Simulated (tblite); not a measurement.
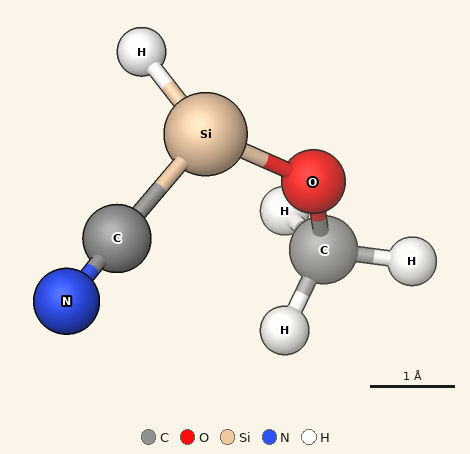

*The structure as given in the input (ball-and-stick view, seen at a tilt).*

Bond lengths as drawn: C–H 1.09 Å, C–N 1.15 Å, C–O 1.40 Å, C–Si 1.83 Å, H–Si 1.45 Å and O–Si 1.61 Å.

**Geometry relaxation, with input and output: C2H4NOSi (part 1 of 2)**

C2H4NOSi, multiplicity 2, SMILES CO[SiH]C#N, computed with GFN2-xTB, U-SCC (tblite 0.8.0).

The geometry comes from this level: GFN2-xTB.

**The input (script.py)**
```python
import json
import numpy as np
from tblite.interface import Calculator
from tblite.interface import symbols_to_numbers
from scipy.optimize import minimize

symbols = list(map(str, np.loadtxt("molecule.xyz", skiprows=2, usecols=0, dtype=str, ndmin=1)))
numbers = np.array(symbols_to_numbers(symbols))
positions = np.loadtxt("molecule.xyz", skiprows=2, usecols=(1, 2, 3), ndmin=2) / 0.529177210903

tb = Calculator("GFN2-xTB", numbers, positions, charge=0, uhf=1)
tb.set("verbosity", 0)
tb.set("accuracy", 0.01)
tb.add("spin-polarization", 1.0)
last, frames, energies, grads = [None], [], [], []

def fun(x):
    tb.update(x.reshape(-1, 3))
    last[0] = tb.singlepoint(last[0])
    return float(last[0].get('energy')), last[0].get('gradient').ravel()

def show(x):
    e, g = fun(x)
    frames.append(x.reshape(-1, 3).tolist())
    energies.append(e)
    grads.append(g.reshape(-1, 3).tolist())
    print(f"{len(energies) - 1:4d} {e:16.9f} {np.abs(g).max():12.3e} {np.linalg.norm(g):12.3e}")

print("step      energy/Eh       max grad     grad norm")
show(positions.ravel())
opt = minimize(fun, positions.ravel(), jac=True, method="BFGS", callback=show, options={"gtol": 3e-05, "maxiter": 500})
print("converged:", opt.success, "-", opt.message)
fun(opt.x)
wfn = last[0]
final = opt.x.reshape(-1, 3)
print("final geometry (angstrom)")
for s, p in zip(symbols, final * 0.529177210903):
    print(f"{s:<2} {p[0]:12.6f} {p[1]:12.6f} {p[2]:12.6f}")
print(f"Total energy: {wfn.get('energy') * 2625.4996:.8f} kJ/mol")
eps = np.atleast_2d(wfn.get("orbital-energies")) * 27.211386
occ = np.atleast_2d(wfn.get("orbital-occupations"))
filled = occ.sum(axis=0) if eps.shape[0] == 1 else occ[0]
homo = np.nonzero(filled > 0.5)[0].max()
print(f"HOMO {eps[0, homo]:.4f} eV")
if homo + 1 < eps.shape[1]:
    print(f"LUMO {eps[0, homo + 1]:.4f} eV, gap {eps[0, homo + 1] - eps[0, homo]:.4f} eV")
mu = wfn.get("dipole") * 2.541746
print(f"Dipole moment: {np.linalg.norm(mu):.4f} D, components " + " ".join(f"{c:.4f}" for c in mu))
q = wfn.get("charges")
print("Charges:", " ".join(f"{s}{i + 1}={c:+.4f}" for i, (s, c) in enumerate(zip(symbols, q))))
out = {k: np.asarray(wfn.get(k)).tolist() for k in ("energy", "gradient", "charges", "dipole", "orbital-energies", "orbital-occupations")}
out.update(symbols=symbols, positions=(positions * 0.529177210903).tolist(), final=final.tolist(), frames=frames, step_energies=energies, grads=grads, success=bool(opt.success))
json.dump(out, open("results.json", "w"))
```

**File molecule.xyz**
```
9
start geometry
C     -1.064420     0.630440    -0.863050
O      0.182710     0.939050    -0.294870
Si     0.999030     0.260970     0.917680
C      1.572830    -1.458430     0.634600
N      2.057890    -2.484940     0.426240
H     -1.858730     0.704920    -0.117210
H     -1.248830     1.348460    -1.661730
H     -1.057770    -0.379760    -1.276390
H      0.417290     0.439290     2.234730
```

Command:
```bash
python script.py
```

**The program's output**
```
step      energy/Eh       max grad     grad norm
   0    -14.972709951    3.662e-03    5.759e-03
   1    -14.972717647    9.091e-04    1.853e-03
   2    -14.972720149    4.921e-04    9.952e-04
   3    -14.972721618    3.460e-04    7.410e-04
   4    -14.972722398    3.485e-04    7.318e-04
   5    -14.972723388    2.663e-04    6.728e-04
   6    -14.972724039    2.381e-04    5.748e-04
   7    -14.972724575    1.877e-04    5.074e-04
   8    -14.972725005    2.578e-04    5.084e-04
   9    -14.972725487    3.194e-04    5.296e-04
  10    -14.972725973    3.945e-04    5.126e-04
  11    -14.972726401    3.211e-04    4.729e-04
  12    -14.972726789    2.066e-04    4.821e-04
  13    -14.972727257    2.770e-04    5.456e-04
  14    -14.972727831    2.637e-04    5.845e-04
  15    -14.972728367    2.805e-04    5.153e-04
  16    -14.972728746    2.136e-04    4.117e-04
  17    -14.972729020    2.606e-04    3.779e-04
  18    -14.972729273    2.245e-04    3.761e-04
  19    -14.972729501    1.639e-04    3.313e-04
  20    -14.972729658    1.252e-04    2.611e-04
  21    -14.972729766    1.092e-04    2.430e-04
  22    -14.972729881    1.176e-04    2.746e-04
  23    -14.972730035    1.710e-04    3.146e-04
  24    -14.972730208    1.613e-04    3.101e-04
  25    -14.972730357    1.133e-04    2.633e-04
  26    -14.972730466    1.064e-04    2.299e-04
  27    -14.972730556    1.008e-04    2.232e-04
  28    -14.972730644    1.162e-04    2.223e-04
  29    -14.972730730    1.034e-04    2.120e-04
  30    -14.972730804    7.285e-05    1.825e-04
  31    -14.972730853    6.377e-05    1.347e-04
  32    -14.972730876    4.026e-05    9.860e-05
  33    -14.972730892    3.516e-05    9.600e-05
  34    -14.972730913    4.774e-05    1.244e-04
  35    -14.972730947    6.813e-05    1.680e-04
  36    -14.972731003    9.805e-05    2.039e-04
  37    -14.972731078    1.018e-04    1.953e-04
  38    -14.972731118    6.012e-05    1.280e-04
  39    -14.972731138    3.644e-05    8.183e-05
  40    -14.972731149    3.319e-05    8.837e-05
  41    -14.972731167    5.005e-05    1.114e-04
  42    -14.972731193    6.215e-05    1.281e-04
  43    -14.972731220    4.868e-05    1.135e-04
  44    -14.972731239    4.206e-05    9.024e-05
  45    -14.972731253    3.889e-05    9.154e-05
  46    -14.972731271    4.991e-05    1.089e-04
  47    -14.972731296    6.184e-05    1.208e-04
  48    -14.972731321    4.329e-05    1.049e-04
  49    -14.972731337    3.216e-05    8.561e-05
  50    -14.972731351    3.279e-05    9.323e-05
  51    -14.972731372    6.533e-05    1.274e-04
  52    -14.972731408    1.005e-04    1.711e-04
  53    -14.972731469    1.298e-04    2.114e-04
  54    -14.972731564    1.426e-04    2.332e-04
  55    -14.972731663    1.098e-04    2.094e-04
  56    -14.972731721    7.512e-05    1.760e-04
  57    -14.972731789    7.881e-05    1.917e-04
  58    -14.972731868    1.202e-04    2.530e-04
  59    -14.972732000    1.552e-04    3.229e-04
  60    -14.972732212    1.890e-04    3.690e-04
  61    -14.972732485    1.580e-04    3.303e-04
  62    -14.972732613    8.394e-05    2.189e-04
  63    -14.972732689    6.313e-05    1.486e-04
  64    -14.972732723    6.453e-05    1.469e-04
  65    -14.972732770    8.119e-05    1.385e-04
  66    -14.972732807    5.860e-05    9.406e-05
  67    -14.972732822    1.991e-05    3.597e-05
converged: True - Optimization terminated successfully.
final geometry (angstrom)
C     -1.059607     0.629305    -0.858296
O      0.185883     0.950021    -0.294643
Si     0.996173     0.267804     0.922370
C      1.575619    -1.450307     0.622643
N      2.051666    -2.478448     0.410983
H     -1.856511     0.729692    -0.118426
H     -1.237565     1.324231    -1.678676
H     -1.057403    -0.392668    -1.241961
H      0.401746     0.420370     2.236007
Total energy: -39310.90403577 kJ/mol
HOMO -8.5368 eV
LUMO -6.7332 eV, gap 1.8037 eV
Dipole moment: 4.2300 D, components -2.7961 3.1073 0.6475
Charges: C1=+0.0433 O2=-0.3453 Si3=+0.4276 C4=+0.0090 N5=-0.2203 H6=+0.0333 H7=+0.0550 H8=+0.0378 H9=-0.0404
```

**Trajectory as extended XYZ (Å, eV, eV/Å), 24 of the 68 frames kept, from step=0 to step=67**
```
9
Properties=species:S:1:pos:R:3:forces:R:3 step=0 energy=-407.42819
C    -1.0644    0.6304   -0.8630    0.0176  -0.0069   0.0285
O     0.1827    0.9391   -0.2949   -0.0292   0.0305  -0.0611
Si    0.9990    0.2610    0.9177   -0.0265   0.0355   0.0641
C     1.5728   -1.4584    0.6346    0.1011  -0.1883  -0.0468
N     2.0579   -2.4849    0.4262   -0.0779   0.1391   0.0348
H    -1.8587    0.7049   -0.1172    0.0025  -0.0002  -0.0032
H    -1.2488    1.3485   -1.6617    0.0038   0.0010  -0.0006
H    -1.0578   -0.3798   -1.2764   -0.0027  -0.0018  -0.0007
H     0.4173    0.4393    2.2347    0.0112  -0.0090  -0.0149
9
Properties=species:S:1:pos:R:3:forces:R:3 step=3 energy=-407.42851
C    -1.0641    0.6303   -0.8625   -0.0020  -0.0003  -0.0041
O     0.1824    0.9399   -0.2963    0.0178   0.0088  -0.0031
Si    0.9982    0.2619    0.9189   -0.0114   0.0050  -0.0132
C     1.5738   -1.4594    0.6341    0.0128   0.0057  -0.0072
N     2.0574   -2.4850    0.4265   -0.0094  -0.0046   0.0045
H    -1.8587    0.7049   -0.1172   -0.0001  -0.0007   0.0033
H    -1.2487    1.3483   -1.6616   -0.0001  -0.0063   0.0045
H    -1.0579   -0.3798   -1.2764   -0.0018  -0.0018   0.0022
H     0.4175    0.4390    2.2346   -0.0057  -0.0058   0.0132
9
Properties=species:S:1:pos:R:3:forces:R:3 step=6 energy=-407.42858
C    -1.0639    0.6301   -0.8624    0.0035   0.0016   0.0000
O     0.1835    0.9412   -0.2977   -0.0012  -0.0034   0.0001
Si    0.9970    0.2625    0.9187    0.0066  -0.0122  -0.0037
C     1.5753   -1.4587    0.6332    0.0013   0.0107  -0.0037
N     2.0564   -2.4859    0.4270   -0.0107   0.0112   0.0055
H    -1.8585    0.7048   -0.1169    0.0079  -0.0001   0.0033
H    -1.2488    1.3478   -1.6613   -0.0058   0.0004  -0.0053
H    -1.0580   -0.3800   -1.2761    0.0024  -0.0007   0.0050
H     0.4170    0.4381    2.2356   -0.0040  -0.0074  -0.0013
9
Properties=species:S:1:pos:R:3:forces:R:3 step=9 energy=-407.42862
C    -1.0635    0.6302   -0.8624    0.0007   0.0003  -0.0008
O     0.1842    0.9416   -0.2985   -0.0023  -0.0038   0.0014
Si    0.9966    0.2622    0.9184   -0.0011   0.0164   0.0086
C     1.5763   -1.4571    0.6322   -0.0054  -0.0004  -0.0011
N     2.0549   -2.4857    0.4278    0.0018  -0.0046  -0.0002
H    -1.8576    0.7048   -0.1164    0.0070   0.0017   0.0033
H    -1.2494    1.3474   -1.6616   -0.0034  -0.0012  -0.0024
H    -1.0579   -0.3802   -1.2754    0.0033  -0.0003   0.0033
H     0.4164    0.4368    2.2359   -0.0005  -0.0081  -0.0122
9
Properties=species:S:1:pos:R:3:forces:R:3 step=12 energy=-407.42865
C    -1.0631    0.6303   -0.8625   -0.0024  -0.0024   0.0006
O     0.1846    0.9417   -0.2990    0.0034   0.0070  -0.0030
Si    0.9966    0.2634    0.9186    0.0106   0.0081  -0.0092
C     1.5766   -1.4558    0.6312   -0.0056  -0.0065   0.0027
N     2.0534   -2.4855    0.4286    0.0019   0.0009  -0.0020
H    -1.8560    0.7050   -0.1154   -0.0017   0.0026   0.0030
H    -1.2504    1.3469   -1.6621    0.0017  -0.0040   0.0031
H    -1.0574   -0.3805   -1.2744    0.0012  -0.0022  -0.0008
H     0.4155    0.4345    2.2351   -0.0091  -0.0035   0.0056
9
Properties=species:S:1:pos:R:3:forces:R:3 step=15 energy=-407.42870
C    -1.0627    0.6301   -0.8623    0.0048  -0.0013   0.0079
O     0.1855    0.9427   -0.3003    0.0039   0.0088  -0.0047
Si    0.9979    0.2660    0.9179    0.0071  -0.0144  -0.0042
C     1.5760   -1.4549    0.6304   -0.0035   0.0035   0.0049
N     2.0520   -2.4853    0.4293   -0.0027   0.0087  -0.0017
H    -1.8541    0.7056   -0.1138   -0.0057  -0.0007  -0.0006
H    -1.2513    1.3457   -1.6624    0.0021  -0.0023   0.0018
H    -1.0565   -0.3811   -1.2732   -0.0015  -0.0018   0.0008
H     0.4133    0.4312    2.2344   -0.0044  -0.0004  -0.0043
9
Properties=species:S:1:pos:R:3:forces:R:3 step=17 energy=-407.42871
C    -1.0624    0.6300   -0.8619    0.0043   0.0009   0.0040
O     0.1861    0.9436   -0.3009    0.0043   0.0021   0.0014
Si    0.9988    0.2666    0.9174   -0.0076  -0.0018   0.0025
C     1.5756   -1.4545    0.6304   -0.0011   0.0016   0.0028
N     2.0513   -2.4849    0.4294    0.0001   0.0006  -0.0028
H    -1.8537    0.7058   -0.1132   -0.0019  -0.0022  -0.0017
H    -1.2516    1.3451   -1.6624    0.0019  -0.0026   0.0026
H    -1.0562   -0.3815   -1.2727   -0.0006   0.0010   0.0046
H     0.4121    0.4299    2.2339    0.0006   0.0004  -0.0134
9
Properties=species:S:1:pos:R:3:forces:R:3 step=20 energy=-407.42873
C    -1.0618    0.6299   -0.8613   -0.0011   0.0012  -0.0019
O     0.1870    0.9445   -0.3014   -0.0021  -0.0011   0.0008
Si    0.9989    0.2670    0.9170   -0.0038   0.0032  -0.0022
C     1.5751   -1.4540    0.6305    0.0018  -0.0033  -0.0011
N     2.0507   -2.4845    0.4293    0.0015  -0.0037  -0.0027
H    -1.8533    0.7058   -0.1127    0.0036  -0.0011   0.0006
H    -1.2517    1.3443   -1.6622    0.0014   0.0002   0.0005
H    -1.0559   -0.3817   -1.2717    0.0030   0.0008   0.0064
H     0.4109    0.4286    2.2324   -0.0043   0.0038  -0.0005
9
Properties=species:S:1:pos:R:3:forces:R:3 step=23 energy=-407.42874
C    -1.0615    0.6300   -0.8610   -0.0006  -0.0006   0.0007
O     0.1873    0.9451   -0.3018   -0.0009   0.0029  -0.0019
Si    0.9988    0.2675    0.9166    0.0058  -0.0088   0.0008
C     1.5751   -1.4540    0.6304    0.0008   0.0004  -0.0022
N     2.0504   -2.4846    0.4289   -0.0006   0.0015  -0.0011
H    -1.8527    0.7057   -0.1123   -0.0003   0.0018   0.0035
H    -1.2517    1.3438   -1.6621   -0.0011   0.0026  -0.0041
H    -1.0554   -0.3819   -1.2703    0.0023  -0.0042   0.0006
H     0.4096    0.4283    2.2314   -0.0054   0.0044   0.0036
9
Properties=species:S:1:pos:R:3:forces:R:3 step=26 energy=-407.42875
C    -1.0612    0.6301   -0.8607    0.0014  -0.0011   0.0010
O     0.1877    0.9460   -0.3021    0.0043  -0.0001   0.0031
Si    0.9988    0.2672    0.9162   -0.0014   0.0003   0.0055
C     1.5751   -1.4541    0.6301   -0.0007   0.0001  -0.0033
N     2.0502   -2.4847    0.4282    0.0008  -0.0007  -0.0010
H    -1.8520    0.7058   -0.1115   -0.0008   0.0041   0.0013
H    -1.2516    1.3435   -1.6622   -0.0026  -0.0034  -0.0008
H    -1.0545   -0.3824   -1.2685   -0.0003  -0.0014  -0.0036
H     0.4076    0.4286    2.2304   -0.0007   0.0021  -0.0020
9
Properties=species:S:1:pos:R:3:forces:R:3 step=29 energy=-407.42876
C    -1.0609    0.6300   -0.8604    0.0017  -0.0003   0.0009
O     0.1882    0.9464   -0.3020   -0.0016  -0.0031   0.0001
Si    0.9988    0.2671    0.9165   -0.0018   0.0022  -0.0015
C     1.5750   -1.4542    0.6296   -0.0008  -0.0004  -0.0013
N     2.0501   -2.4847    0.4278    0.0005   0.0003  -0.0015
H    -1.8516    0.7063   -0.1109    0.0034   0.0015  -0.0029
H    -1.2519    1.3429   -1.6624    0.0006  -0.0053   0.0030
H    -1.0540   -0.3828   -1.2679   -0.0010   0.0042   0.0006
H     0.4063    0.4290    2.2298   -0.0011   0.0009   0.0026
```

Timing: the tblite run behind this (9 atoms in its input) took 2.2 s of wall time on one thread of Intel Xeon at 2.5 GHz (Skylake/Cascade Lake). The host was shared with other jobs, which can slow a run.
